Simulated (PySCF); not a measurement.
```xyz
25

C    -2.5829   -2.7817    0.5845
C    -1.8528   -1.6007    0.1671
C    -1.2469   -0.6070   -0.1884
P    -0.4244    0.8288   -0.8201
O    -0.8881    1.2693   -2.1741
C    -0.6823    2.1083    0.4385
Si   -0.2613    3.8154   -0.2765
C     1.3359    0.3709   -0.7841
C     1.9171   -0.0918    0.5441
C     3.3530   -0.5775    0.4152
H    -1.9338   -3.4702    1.1468
H    -3.4329   -2.5097    1.2292
H    -2.9795   -3.3217   -0.2892
H    -1.7535    2.1022    0.6975
H    -0.1145    1.8949    1.3577
H     1.0675    3.7783   -0.9570
H    -0.1749    4.7870    0.8584
H    -1.3122    4.2698   -1.2253
H     1.8737    1.2470   -1.1856
H     1.4193   -0.4161   -1.5535
H     1.8750    0.7338    1.2748
H     1.2858   -0.8971    0.9568
H     3.7565   -0.9017    1.3862
H     3.4222   -1.4300   -0.2788
H     4.0099    0.2171    0.0272
```

Geometry: PBE0-D3(BJ)/def2-SVP.

Theory: PBE0/pcSseg-1, SCF density, gas phase, non-relativistic (PySCF 2.14.0).

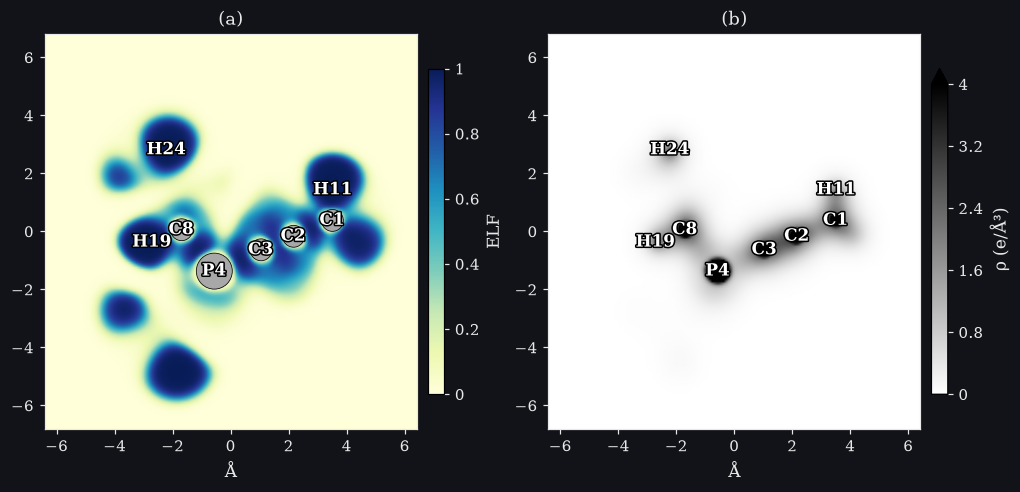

C7H15OPSi. (a) ELF; (b) electron density on the plane of atoms C3, P4 and C8. Grey discs cover the atomic cores in the ELF map.

> Read the bonding off the picture.

The plane passes through C, P and H nuclei.
C–C (1.22 Å): ρ at the midpoint is about 2.6 e/Å³; the ELF peaks at about 0.85 between the atoms: a short, multiple covalent bond.
C–P (1.77 Å): ρ at the midpoint is about 1.2 e/Å³; the ELF peaks at about 0.95 between the atoms, as expected for a covalent bond.
C–H (1.10 Å): ρ at the midpoint is about 1.9 e/Å³; the ELF climbs to about 1 towards the hydrogen, as it does in any bond to H; an ordinary covalent bond to hydrogen.
C–P (1.82 Å): ρ is about 1.2 e/Å³ halfway; the ELF peaks at about 0.95 between the atoms; a covalent bond.

Timing: the PBE0/pcSseg-1 NMR shielding run behind this (25 atoms in its input) took 2.5 min (wall time) on one thread of Intel Xeon Platinum 8259CL, with a peak memory of 1.3 GiB. The host was shared with other jobs.
